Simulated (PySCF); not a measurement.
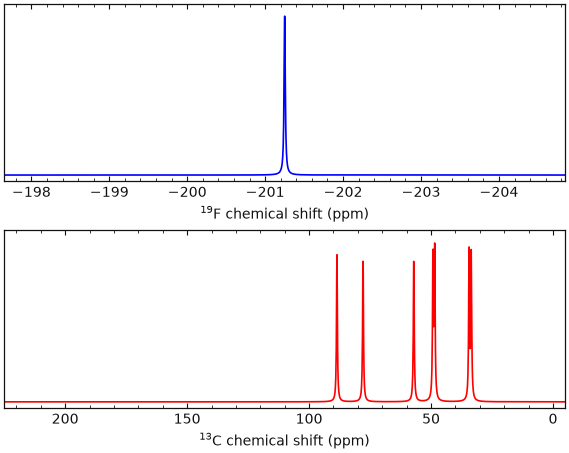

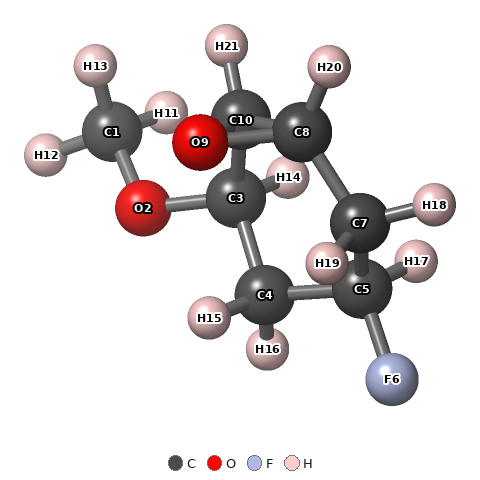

Spectrum and numbered structure of C₇H₁₁FO₂, SMILES CO[C@@H]1C[C@H](F)C[C@@H]2O[C@@H]21. GIAO shifts, PBE0/pcSseg-1 (IEF-PCM chloroform) with PySCF 2.14.0, at a PBE0-D3(BJ)/def2-SVP geometry (no frequency check), against CFCl₃ for ¹⁹F and TMS for ¹³C computed at the same level (¹⁹F: this reference is a hard case for the method, so all values can be off together by tens of ppm, and differences between signals are safer). fully decoupled, line heights follow the number of nuclei, widths are arbitrary (no quadrupolar broadening); values of one conformer, averaged over methyl-type rotors and exact or near symmetry; other conformers aren't averaged in.

Where does the ¹⁹F line lie?

Answer. At −201.3 ppm (F6).

Assign the ¹³C signals to the numbered atoms.

Answer.
```
δ (ppm)  nuclei  atoms
   88.6       1     C5
   77.9       1     C3
   57.1       1     C1
   49.2       1    C10
   48.5       1     C8
   34.4       1     C4
   33.5       1     C7
```

The order of signals that lie close, as those under 2 ppm apart, is within the error of the method.

Time and hardware: the PBE0/pcSseg-1 NMR shielding run behind this (21 atoms in its input) took 80 s on one thread (processor not recorded).
